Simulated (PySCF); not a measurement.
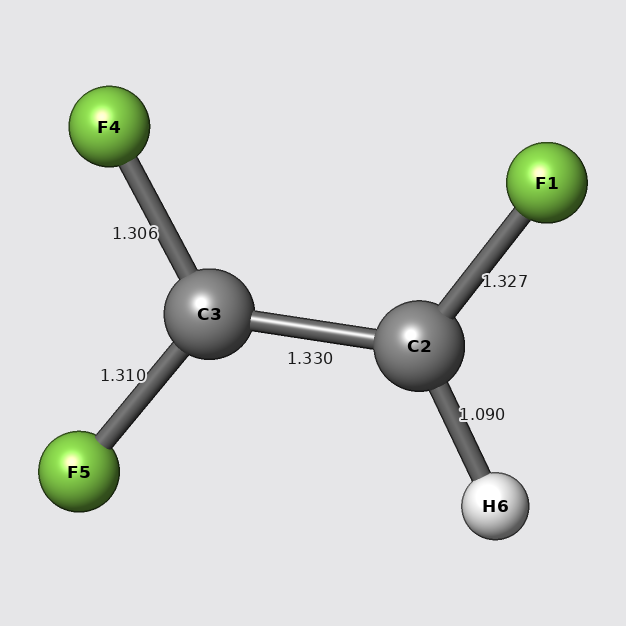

Bond lengths are marked in Å; every bond is drawn as one stick. The computed structure is the end point of a PBE0-D3(BJ)/def2-SVP optimisation. No frequency run is at hand to confirm it as a minimum.

> Assign a bond order to each marked bond.

F1–C2 single; C2–C3 double; C2–H6 single; C3–F4 single; C3–F5 single.

> Give the structure as SMILES.

FC=C(F)F

Timing: the PBE0-D3(BJ)/def2-SVP geometry optimisation behind this (6 atoms in its input) took 12 s of wall time on one thread (processor not recorded).
